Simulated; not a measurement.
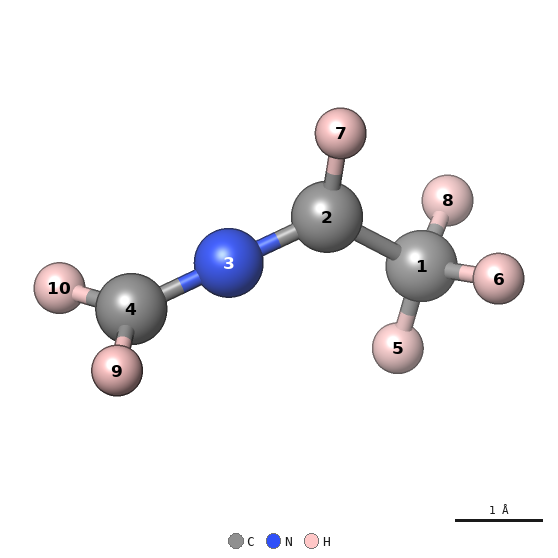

Orthographic view. Depth is shown by fading: the farther an atom, the more it takes the colour of the background. Charge +1, singlet. Computed geometry: PBE-D4/def2-SVP optimisation. No frequency run is at hand to confirm it as a minimum.

Give the geometry as a Z-matrix, atoms in numerical order, with these reference atoms: 2 to 1; 3 to 2, 1; 4 to 3, 1, 2; 5 to 1, 2, 3; 6 to 1, 5, 2; 7 to 2, 3, 1; 8 to 1, 5, 6; 9 to 4, 3, 7; 10 to 4, 9, 3.

```
C  
C    1   1.484
N    2   1.265   1   124.8
C    3   1.256   1   149.8   2  -179.9
H    1   1.104   2   113.3   3     0.9
H    1   1.112   5   110.3   2   121.5
H    2   1.112   3   115.6   1  -179.9
H    1   1.112   5   110.5   6   116.6
H    4   1.109   3   120.0   7   -89.8
H    4   1.109   9   120.1   3  -179.7
```

Time and hardware: the calculation behind this (10 atoms in its input) took 28 s (wall time) on 2 threads of Arm Neoverse V1. The host was shared, so the time is rough. The program was a development build.
